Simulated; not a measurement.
## Geometry relaxation, with input and output: SiF2

System: SiF2, SMILES F[Si]F.
Method: r2SCAN/def2-SVP, RKS.

The geometry comes from this level: PBE0-D4/def2-TZVP. Figures and captions count atoms from 1; the log counts them from 0 in places.

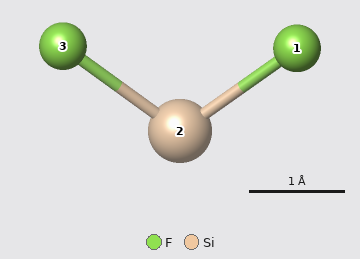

Fig. 1: The structure as given in the input (ball-and-stick view, seen at a tilt; atoms are numbered from 1 in the order of the input).

### Input file
```yaml
crystal:
  periodic: [false, false, false]
  atoms:
    - {symbol: F, position_ang: [0.166300, 1.246800, 0.229400]}
    - {symbol: Si, position_ang: [-0.594900, -0.046400, -0.330100]}
    - {symbol: F, position_ang: [0.428600, -1.200400, 0.100700]}
basis:
  gaussian:
    orbitals: def2-SVP
hamiltonian:
  xc: r2scan
relax: {}
```

Machine: 1 thread of Arm Neoverse V2, 24 GiB of memory available, shared host.

Run as:
```bash
dft run input.yaml --threads 1 --pin off --max-ram 3480MiB --events-out events.jsonl --progress --plain --runs-dir runs
```

### The program's output
```
The last accepted step is kept in runs//last_step.txt (removed where the run ends without a failure and the disk answers)
Functional definition: r2SCAN
  name "r2SCAN"
  parameter k0 = 0.174
  parameter k1 = 0.065
  parameter a1 = 4.9479
  exchange = r2scan_x(k0 = k0, k1 = k1, a1 = a1)
  correlation = r2scan_c
492 factors; their error is unknown
mean field evaluation 1: about -13300.8508 eV, gradient 4.2e1 eV
mean field evaluation 2: about -13291.5985 eV, gradient 8.6e1 eV
mean field evaluation 4: about -13303.5323 eV, gradient 7.2e-1 eV
mean field evaluation 8: about -13303.4902 eV, gradient 2.0e-3 eV
mean field -13303.49015820 eV, -488.8942458843 hartree, gradient 8.8e-6 eV, S^2 0.000000; 0 other end points of the search recorded, 0 dependent functions left out
the calculation of the forces begins
reference -13303.49016520 eV, -488.8942461415 hartree; 16, 16 occupied and 30, 30 virtual orbitals, 492 factors
relax step   1: F+E_penalty+E_count = -13303.49015820 eV  Δ(F+E_penalty+E_count) = +0.000e0 eV  max|allowed force component| = 1.128e0 eV/Å  Δτ_max = 0.0000 Å  (25 SCF iters, accepted)
these checks for a lower state are left out or cut short: starts, cluster_reference, orbital_swaps, neighbouring_geometries, increment
492 factors; their error is unknown
mean field evaluation 16: about -13303.5517 eV, gradient 1.9e-3 eV
mean field -13303.50809971 eV, -488.8949052227 hartree, gradient 6.5e-6 eV, S^2 0.000000; 0 other end points of the search recorded, 0 dependent functions left out
the calculation of the forces begins
reference -13303.50810666 eV, -488.8949054781 hartree; 16, 16 occupied and 30, 30 virtual orbitals, 492 factors
relax step   2: F+E_penalty+E_count = -13303.50809971 eV  Δ(F+E_penalty+E_count) = -1.794e-2 eV  max|allowed force component| = 6.642e-1 eV/Å  Δτ_max = 0.0080 Å  (27 SCF iters, accepted)
these checks for a lower state are left out or cut short: starts, cluster_reference, orbital_swaps, neighbouring_geometries, increment
492 factors; their error is unknown
mean field -13303.51772215 eV, -488.8952588408 hartree, gradient 6.1e-6 eV, S^2 0.000000; 0 other end points of the search recorded, 0 dependent functions left out
the calculation of the forces begins
reference -13303.51772903 eV, -488.8952590938 hartree; 16, 16 occupied and 30, 30 virtual orbitals, 492 factors
relax step   3: F+E_penalty+E_count = -13303.51772215 eV  Δ(F+E_penalty+E_count) = -9.622e-3 eV  max|allowed force component| = 4.545e-2 eV/Å  Δτ_max = 0.0101 Å  (27 SCF iters, accepted)
these checks for a lower state are left out or cut short: starts, cluster_reference, orbital_swaps, neighbouring_geometries, increment
492 factors; their error is unknown
mean field evaluation 32: about -13303.5177 eV, gradient 1.2e-1 eV
mean field -13303.51777077 eV, -488.8952606276 hartree, gradient 7.8e-5 eV, S^2 0.000000; 0 other end points of the search recorded, 0 dependent functions left out
the calculation of the forces begins
reference -13303.51777765 eV, -488.8952608805 hartree; 16, 16 occupied and 30, 30 virtual orbitals, 492 factors
relax step   4: F+E_penalty+E_count = -13303.51777077 eV  Δ(F+E_penalty+E_count) = -4.862e-5 eV  max|allowed force component| = 3.520e-3 eV/Å  Δτ_max = 0.0013 Å  (19 SCF iters, accepted)
```

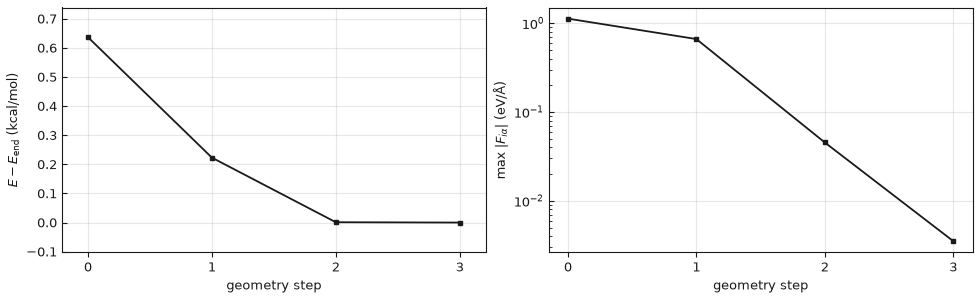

Fig. 2: Progress of the relaxation, step by step (the first geometry is step 0 here and step 1 in the log).

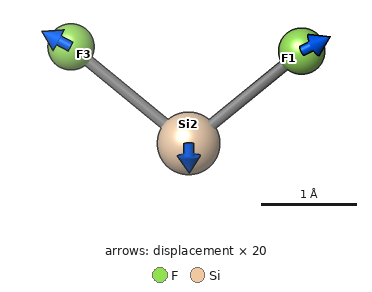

Fig. 3: The starting structure with the displacements as blue arrows, magnified 20 times (ball-and-stick view, seen at a tilt). The two geometries are laid on each other by the best rigid fit. The largest moves after the best rigid fit, 0.018 Å, are those of F1 and F3. By element the largest moves are F 0.018 Å, Si 0.017 Å. Among the contacts that change: F1–Si2 1.602 → 1.630 Å. Over 3 geometry steps the energy falls by 0.64 kcal/mol. The largest force component goes from 1.1 to 0.0035 eV/Å. (Atoms are counted from 1 in the order of the input.)

```
492 factors; their error is unknown
mean field -13303.51777077 eV, -488.8952606276 hartree, gradient 7.8e-5 eV, S^2 0.000000; 1 other end points of the search recorded, 0 dependent functions left out
the calculation of the forces begins
reference -13303.51777765 eV, -488.8952608805 hartree; 16, 16 occupied and 30, 30 virtual orbitals, 492 factors
Total energy: -13303.51777765 eV, -488.8952608805 hartree
Atom 0 at     0.171926     1.263230     0.234299 Å, force     0.001806    -0.003295     0.000620 eV/Å
Atom 1 at    -0.609552    -0.047543    -0.338230 Å, force    -0.002881    -0.000225    -0.001599 eV/Å
Atom 2 at     0.437626    -1.215688     0.103931 Å, force     0.001075     0.003520     0.000979 eV/Å
Dipole moment:    -0.191584    -0.014944    -0.106307 e Å
```

### Trajectory as extended XYZ (Å, eV, eV/Å), 4 frames, from step=1 to step=4
```
3
Properties=species:S:1:pos:R:3:forces:R:3 step=1 energy=-13303.49016
F     0.1663    1.2468    0.2294    0.4840   0.7923   0.3524
Si   -0.5949   -0.0464   -0.3301   -1.1284  -0.0880  -0.6261
F     0.4286   -1.2004    0.1007    0.6444  -0.7043   0.2737
3
Properties=species:S:1:pos:R:3:forces:R:3 step=2 energy=-13303.50810
F     0.1681    1.2544    0.2312    0.2867   0.4493   0.2065
Si   -0.6001   -0.0468   -0.3330   -0.6642  -0.0518  -0.3685
F     0.4320   -1.2076    0.1018    0.3775  -0.3975   0.1620
3
Properties=species:S:1:pos:R:3:forces:R:3 step=3 energy=-13303.51772
F     0.1713    1.2635    0.2340    0.0212   0.0155   0.0133
Si   -0.6085   -0.0475   -0.3376   -0.0454  -0.0035  -0.0252
F     0.4371   -1.2161    0.1036    0.0242  -0.0120   0.0119
3
Properties=species:S:1:pos:R:3:forces:R:3 step=4 energy=-13303.51777
F     0.1719    1.2632    0.2343    0.0018  -0.0033   0.0006
Si   -0.6096   -0.0475   -0.3382   -0.0029  -0.0002  -0.0016
F     0.4376   -1.2157    0.1039    0.0011   0.0035   0.0010
```

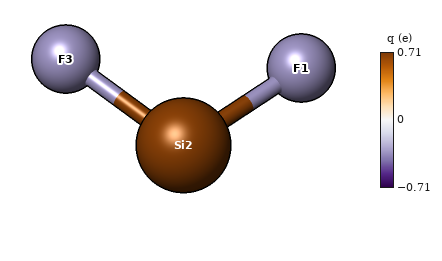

Fig. 4: Mulliken charges, as the colour of each atom (ball-and-stick view, seen at a tilt; atoms are numbered from 1 in the order of the input). By element: F −0.34 and Si +0.68 e.

### Summary

| quantity | value |
| --- | --- |
| outcome | converged |
| total energy | −488.895261 hartree |
| basis functions | 46 |
| largest force | 0.004 eV/Å |
| SCF solution under orbital rotations | stable |
| dipole moment | 1.05 D |
| wall time | 6.3 s |
| peak memory | 0.094 GiB |
